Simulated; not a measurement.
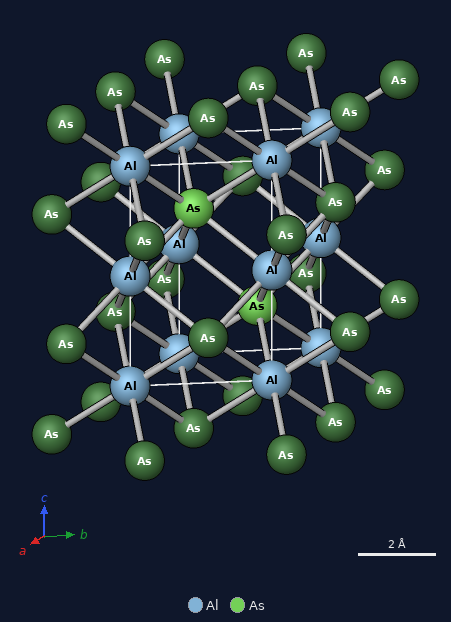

**Figure 1.** The structure as given in the input (ball-and-stick view of the cell of the calculation, seen slightly off an axis; neighbours outside the cell are drawn fainter). Near neighbours in the crystal (not all of them lie inside the picture): Al has 6 As at 2.62 Å; As has 6 Al at 2.62 Å.

## Run report: AlAs, single-point calculation

The run: single-point calculation of AlAs (P6₃/mmc, 4 atoms in the cell). Method and program: DFT, r2SCAN, plane waves, PAW, no spin polarisation.

The structure was built on a prototype by a generator. The geometry comes from this level: r2SCAN. It belongs to a series of runs on one base structure; here: accuracy = low.

## Input
```yaml
crystal:
  lattice:
    - [3.7579708945, 0.0, 0.0]
    - [-1.8789854473, 3.2544982613, 0.0]
    - [0.0, 0.0, 5.9068880427]
  atoms:
    - { symbol: Al, position: [0.0, 0.0, 0.0] }
    - { symbol: Al, position: [0.0, 0.0, 0.5] }
    - { symbol: As, position: [0.3333333333, 0.6666666667, 0.25] }
    - { symbol: As, position: [0.6666666667, 0.3333333333, 0.75] }
kpoints:
  mp_grid: { grid: [6, 6, 4] }
hamiltonian:
  xc: r2scan
scf:
  occupations: { method: fermi_dirac, width: 0.02 }
  n_extra_bands: 5
output:
  forces: true
  stress: true
  eigenvalues: true
accuracy: low
```

Machine: 4 threads of Arm Neoverse V1, 24 GiB of memory available, shared host.

Launched with:
```bash
dft run input.yaml --threads 4 --pin off --max-ram 3686MiB --backend cpu --events-out ev --progress --plain --runs-dir out
```

## Log
```
settings of this run that can trade accuracy for cost: accuracy: low. Do not mix this run's numbers with those of runs without the same settings; the input reference describes each key
scf.n_extra_bands = 5 over 18 filled bands (N_el = 36.0): the run solves 23 bands
Engine: dft, aarch64-unknown-linux-gnu
Pseudopotentials: kind: paw
Pseudopotential: Al, paw, valence charge 3, recommended cutoff 500 eV (meta_gga), Al.paw
Pseudopotential: As, paw, valence charge 15, recommended cutoff 500 eV (meta_gga), As.paw
Functional definition: r2SCAN
  parameter k0 = 0.174
  parameter k1 = 0.065
  parameter a1 = 4.9479
  exchange = r2scan_x(k0 = k0, k1 = k1, a1 = a1)
  correlation = r2scan_c
Crystal: 4 atoms, lattice volume = 72.243 Å³
Basis set: ecut = 500 eV, 1797 PW (Γ), exchange–correlation on 90×90×135 points (27 copies of the dense FFT grid, shifted against one another)
Bands: 23, of which v1, the nominal top of the filled ones, is band 18 counted from 1 (17 counted from 0)
Symmetry: 24 space group operations
Space group: P63/mmc (ITA 194), of the structure as read, at distance tolerance 4.2e-5 Å
k-points: 21 of 144
Non-local potential: Al, projectors of the file, l = 0: 2, l = 1: 2, l = 2: 1
Non-local potential: As, projectors of the file, l = 0: 2, l = 1: 2, l = 2: 3, l = 3: 1
PAW form: soft (Blöchl's): semilocal exchange-correlation on the pseudo side does not see the compensation charge
PAW frozen core: Al, regenerated for the run's functional (the file was generated under x = pbe(κ = 0.804, μ = 0.2195149727645171), c = pbe(β = 0.06672455060314922))
PAW frozen core: As, regenerated for the run's functional (the file was generated under x = pbe(κ = 0.804, μ = 0.2195149727645171), c = pbe(β = 0.06672455060314922))
PAW one-centre angular grid: Al, 302 points (default); XC on 160 Gauss nodes
PAW one-centre angular grid: As, 590 points (default); XC on 160 Gauss nodes
Initial density: superposition of atomic densities (neutral atoms: chi_scale 0, normalization atom), corrected by the library's trained network
Initial wavefunctions: pseudopotential atomic-orbital guess
Functional: x = r2scan, c = r2scan; τ floored in thin density (d = 2e-4 eV/Å³)
SCF iter   1: F=—  HF=-10811.122358 eV  |F-HF|=—  |Δ(HF+E_count)|=         —  Δρ=6.57e-3  dr2=5.66e-2  dr2_τ=1.61e-2  ethr=1.77e-3  ⟨swp⟩=6.6  Hψ=2372  notcnv=0
preconditioner: auto → Resta (q_TF=auto, 2.429 Å⁻¹)  ε∞=4.3  [insulator: Δε(μ)=0.150 eV  Ē_g=9.597 eV  σ=0.020 eV  W_gap=0.91  n_scr=22 (ndim 8)  ℏωp=17.5 eV  f_vac=0.000  D(μ)=0.68/eV (n_scr^D=2)  ε∞_Penn≈4.3]
SCF iter   2: F=—  HF=-10811.186921 eV  |F-HF|=—  |Δ(HF+E_count)|=   6.46e-2  Δρ=3.91e-3  dr2=1.72e-2  dr2_τ=8.84e-5  ethr=1.57e-4  ⟨swp⟩=2.3  Hψ=1128  notcnv=0  defer=18
SCF iter   3: F=—  HF=-10811.182965 eV  |F-HF|=—  |Δ(HF+E_count)|=   3.96e-3  Δρ=1.43e-3  dr2=2.05e-3  dr2_τ=2.33e-5  ethr=4.78e-5  ⟨swp⟩=3.0  Hψ=904  notcnv=0  defer=18
SCF iter   4: F=—  HF=-10811.182375 eV  |F-HF|=—  |Δ(HF+E_count)|=   5.90e-4  Δρ=4.20e-4  dr2=9.18e-5  dr2_τ=2.37e-6  ethr=5.68e-6  ⟨swp⟩=2.1  Hψ=742  notcnv=0  defer=18
SCF iter   5: F=—  HF=-10811.182388 eV  |F-HF|=—  |Δ(HF+E_count)|=   1.30e-5  Δρ=1.15e-4  dr2=1.30e-5  dr2_τ=1.17e-7  ethr=2.55e-7  ⟨swp⟩=2.0  Hψ=630  notcnv=0  defer=18
SCF iter   6: F=—  HF=-10811.182387 eV  |F-HF|=—  |Δ(HF+E_count)|=   1.06e-6  Δρ=1.46e-5  dr2=1.23e-7  dr2_τ=8.36e-10  ethr=3.61e-8  ⟨swp⟩=2.0  Hψ=629  notcnv=0  defer=18
SCF iter   7: F=-10811.182387 eV  HF=-10811.182387 eV  |F-HF|=1.47e-10  |Δ(HF+E_count)|=   4.53e-8  Δρ=3.63e-6  dr2=1.19e-8  dr2_τ=4.41e-11  ethr=2.78e-10  ⟨swp⟩=8.5  Hψ=2056  notcnv=0
SCF 1 converged in 7 iterations: F = -10811.182387 eV  dr2 = 1.19e-8
  greatest PAW one-centre occupation: 0.999 electrons in one spin orbital (limit 2), on the As atom at site 3 (counted from 0), in its partial waves of l = 2
SCF converged after 7 iterations
Free energy (F): -10811.182387 eV
Harris-Foulkes:  -10811.182387 eV  (|F-HF|=1.47e-10)
Internal energy: -10811.180675 eV  (E = F + TS)
E sigma→0 (E₀):  -10811.181531 eV
Entropy (-TS):   -0.001712 eV (-0.428 meV/atom)
Fermi energy:    9.705284 eV
--- Per-component energies (eV) ---
  E_band       = -456.454335
  E_kinetic    = 256.804622
  E_local      = -3729.059065  (includes V_loc(G=0)·N_el)
  E_nonlocal   = -1322.336019
  E_hartree    = 2063.811116
  E_xc         = -224.033211
  E_vxc        = -234.270647  (∫ρ·V_xc dr)
  E_paw        = -4641.347878  (= ΣΔE_a)
  E_vpaw       = 433.320626  (= ΣTr[D̂ρ^β])
  E_aug_tail   = -0.000014  (compensation charges beyond the density's cutoff)
  E_vtau       = 11.466768  (kinetic-family band-sum trace: ∫τ·v_τ [+ j·A + Jᵃ·Aᵃ] dr)
  E_ewald      = -3211.985196
  E_core_change = -3.035032  (= ΣΔE_core)
  E_smearing   = -0.001712  (= −TS)
  E_closure    = 0.000000  (closes the sum)
  Σ components = -10811.182387   (vs F -10811.182387, Δ=0.00e0)
--- Forces (eV/Å), atoms counted from 1 ---
  atom   1  Al    -0.00000000    -0.00000000     0.00000000
  atom   2  Al     0.00000000     0.00000000     0.00000000
  atom   3  As     0.00000000    -0.00000000     0.00000000
  atom   4  As     0.00000000     0.00000000     0.00000000
  max |Σ_I F_I| component: 2.31e-18 eV/Å
--- Stress (GPa, compression-positive) ---
        0.134628       0.000000       0.000000
        0.000000       0.134628       0.000000
        0.000000       0.000000      -0.212242
  P = ⅓ Tr σ = 0.0190 GPa (0.190 kbar)
--- Band table (eV; the first three rows and the last of 21) ---
  k-point 0: bands = ["-26.0779", "-26.0779", "-26.0741", "-26.0741", "-26.0716", "-26.0707", "-26.0595", "-26.0595", "-26.0592", "-26.0592", "-4.4046", "-1.8000", "2.1446", "8.9675", "8.9675", "9.1761", "9.1761", "10.3735", "11.3045", "12.1662", "15.0760", "15.0760", "15.3252"]
  k-point 1: bands = ["-26.0774", "-26.0774", "-26.0747", "-26.0747", "-26.0715", "-26.0709", "-26.0594", "-26.0594", "-26.0592", "-26.0592", "-4.1642", "-2.4610", "3.2717", "8.4023", "9.0420", "9.0420", "9.1938", "9.1938", "11.7739", "12.1562", "14.3627", "14.3627", "14.4509"]
  k-point 2: bands = ["-26.0761", "-26.0761", "-26.0761", "-26.0761", "-26.0712", "-26.0712", "-26.0593", "-26.0593", "-26.0593", "-26.0593", "-3.4695", "-3.4695", "5.6396", "5.6396", "9.1665", "9.1665", "9.1665", "9.1665", "12.0465", "12.0465", "13.9311", "13.9311", "13.9311"]
  k-point 20: bands = ["-26.0776", "-26.0776", "-26.0772", "-26.0772", "-26.0684", "-26.0684", "-26.0577", "-26.0577", "-26.0568", "-26.0568", "-1.2836", "-1.2836", "2.9196", "2.9196", "4.1997", "4.1997", "9.2249", "9.2249", "12.1778", "12.1778", "12.9213", "12.9213", "16.8631"]
settings of this run that can trade accuracy for cost: accuracy: low. Do not mix this run's numbers with those of runs without the same settings; the input reference describes each key
```

## Results in brief

```json
{"quantity": "outcome", "value": "converged"}
{"quantity": "space group (tolerance 0.01 Å)", "value": "P6₃/mmc (194)"}
{"quantity": "electrons treated", "value": "36"}
{"quantity": "free energy", "value": "−10811.1824 eV"}
{"quantity": "Fermi energy", "value": "9.705 eV"}
{"quantity": "band gap", "value": "none (metallic)"}
{"quantity": "pressure", "value": "0.02 GPa"}
{"quantity": "largest force (length of the vector)", "value": "under 0.001 eV/Å"}
{"quantity": "wall time", "value": "1.7 s (CPU time 6 s)"}
{"quantity": "peak memory", "value": "0.45 GiB"}
```

## Remarks

Settings chosen away from the usual ones: accuracy = low. The input asks for low accuracy.
